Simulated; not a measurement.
# Run report: GaCl₂O, geometry relaxation

- system: GaCl₂O, multiplicity 2
- method: wB97X-V/def2-SVP, UKS

The geometry comes from this level: PBE0-D4/def2-TZVP.

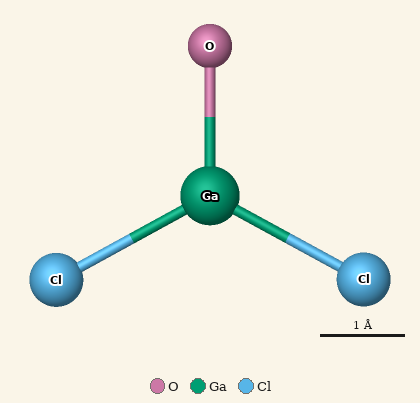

**Figure 1.** The structure as given in the input (ball-and-stick view, seen on its broad side). Sticks mark near contacts. Bond lengths as drawn: Cl–Ga 2.11 Å and Ga–O 1.79 Å.

## Input
```yaml
crystal:
  periodic: [false, false, false]
  atoms:
    - {symbol: O, position_ang: [0.746300, 1.055700, 1.312100]}
    - {symbol: Ga, position_ang: [0.035800, 0.016900, 0.034200]}
    - {symbol: Cl, position_ang: [0.760400, -1.952900, -0.180900]}
    - {symbol: Cl, position_ang: [-1.486800, 0.819800, -1.185700]}
basis:
  gaussian: {orbitals: def2-SVP}
total_charge: 0
magnetization: {spin_polarized: true, initial_magnetization: 1}
hamiltonian: {xc: {name: wB97X-V}}
relax: {}
```

Run as:
```bash
dft run molecule.yaml --threads 1 --pin off --max-ram 3480MiB --events-out events.jsonl --progress --plain --runs-dir runs
```

## Log
```
The last accepted step is kept in runs//last_step.txt (removed where the run ends without a failure and the disk answers)
Functional definition: wB97X-V
  name "wB97X-V"
  parameter omega = 0.3/bohr
  parameter cx = 0.167
  parameter cx1 = 0.603
  parameter cx2 = 1.194
  parameter css0 = 0.556
  parameter css1 = -0.257
  parameter cos0 = 1.219
  parameter cos1 = -1.850
  parameter b = 6.0
  parameter c = 0.01
  exchange = spin_sum(e_x_unif_sr(omega)*poly(b97_u_x, 1 - cx, cx1, cx2)) + cx*exact_x_sr(omega) + exact_x_lr(omega)
  correlation = spin_sum(e_c_pw_same_spin*poly(b97_u_same, css0, css1))
      + integral(e_c_pw_opposite_spin*poly(b97_u_opposite, cos0, cos1)) + vv10(b, c)
809 factors; integrals over basis functions are off by at most 3.0e-4 eV
219 factors; integrals over basis functions are off by at most 1.2e-6 eV
mean field evaluation 1: about -79431.6554 eV, gradient 4.8e1 eV
mean field evaluation 2: about -79313.3973 eV, gradient 1.3e2 eV
mean field evaluation 4: about -79444.4498 eV, gradient 1.4e1 eV
mean field evaluation 8: about -79446.1918 eV, gradient 1.8e-1 eV
mean field evaluation 16: about -79446.1953 eV, gradient 4.3e-3 eV
mean field evaluation 32: about -79446.1953 eV, gradient 3.2e-5 eV
mean field -79446.19529923 eV, -2919.5938266815 hartree, gradient 9.8e-7 eV, S^2 0.753635; 2 other end points of the search recorded, 0 dependent functions left out
the calculation of the forces begins
reference -79446.19529765 eV, -2919.5938266235 hartree; 37, 36 occupied and 45, 46 virtual orbitals, 809 factors
relax step   1: F+E_penalty+E_count = -79446.19529923 eV  Δ(F+E_penalty+E_count) = +0.000e0 eV  max|allowed force component| = 6.726e-2 eV/Å  Δτ_max = 0.0000 Å  (128 SCF iters, accepted)
these checks for a lower state are left out or cut short: starts, cluster_reference, orbital_swaps, neighbouring_geometries, increment
809 factors; integrals over basis functions are off by at most 2.9e-4 eV
219 factors; integrals over basis functions are off by at most 1.2e-6 eV
mean field -79446.19561016 eV, -2919.5938381078 hartree, gradient 1.4e-5 eV, S^2 0.753646; 0 other end points of the search recorded, 0 dependent functions left out
the calculation of the forces begins
reference -79446.19560858 eV, -2919.5938380498 hartree; 37, 36 occupied and 45, 46 virtual orbitals, 809 factors
relax step   2: F+E_penalty+E_count = -79446.19561016 eV  Δ(F+E_penalty+E_count) = -3.109e-4 eV  max|allowed force component| = 9.596e-3 eV/Å  Δτ_max = 0.0030 Å  (46 SCF iters, accepted)
809 factors; integrals over basis functions are off by at most 2.9e-4 eV
219 factors; integrals over basis functions are off by at most 1.2e-6 eV
mean field evaluation 64: about -79446.1821 eV, gradient 1.6e0 eV
mean field evaluation 96: about -79446.1215 eV, gradient 5.1e-1 eV
mean field -79446.19561016 eV, -2919.5938381078 hartree, gradient 1.4e-5 eV, S^2 0.753646; 3 other end points of the search recorded, 0 dependent functions left out
the calculation of the forces begins
reference -79446.19560858 eV, -2919.5938380498 hartree; 37, 36 occupied and 45, 46 virtual orbitals, 809 factors
Total energy: -79446.19560858 eV, -2919.5938380498 hartree
Atom 0 at     0.747374     1.057288     1.314000 Å, force     0.005299     0.007820     0.009596 eV/Å
Atom 1 at     0.036495     0.017909     0.035552 Å, force    -0.002756    -0.004378    -0.005215 eV/Å
Atom 2 at     0.760676    -1.955638    -0.182011 Å, force    -0.000900    -0.002154    -0.002012 eV/Å
Atom 3 at    -1.488845     0.819941    -1.187842 Å, force    -0.001643    -0.001287    -0.002370 eV/Å
Dipole moment:    -0.037764    -0.055154    -0.067862 e Å
```

## Trajectory as extended XYZ (Å, eV, eV/Å), 2 frames, from step=1 to step=2
```
4
Properties=species:S:1:pos:R:3:forces:R:3 step=1 energy=-79446.19530
O     0.7463    1.0557    1.3121    0.0156   0.0229   0.0280
Ga    0.0358    0.0169    0.0342    0.0156   0.0211   0.0276
Cl    0.7604   -1.9529   -0.1809    0.0213  -0.0673  -0.0111
Cl   -1.4868    0.8198   -1.1857   -0.0525   0.0233  -0.0444
4
Properties=species:S:1:pos:R:3:forces:R:3 step=2 energy=-79446.19561
O     0.7474    1.0573    1.3140    0.0053   0.0078   0.0096
Ga    0.0365    0.0179    0.0356   -0.0028  -0.0044  -0.0052
Cl    0.7607   -1.9556   -0.1820   -0.0009  -0.0022  -0.0020
Cl   -1.4888    0.8199   -1.1878   -0.0016  -0.0013  -0.0024
```

## Summary

| quantity | value |
| --- | --- |
| outcome | converged |
| total energy | −2919.593838 hartree |
| basis functions | 82 |
| largest force | 0.013 eV/Å |
| ⟨S²⟩ | 0.754 |
| SCF solution under orbital rotations | stable |
| dipole moment | 0.46 D |
| hardware | 1 thread of Arm Neoverse V2, 24 GiB of memory available, shared host |
| wall time | 69 s |
| peak memory | 0.43 GiB |
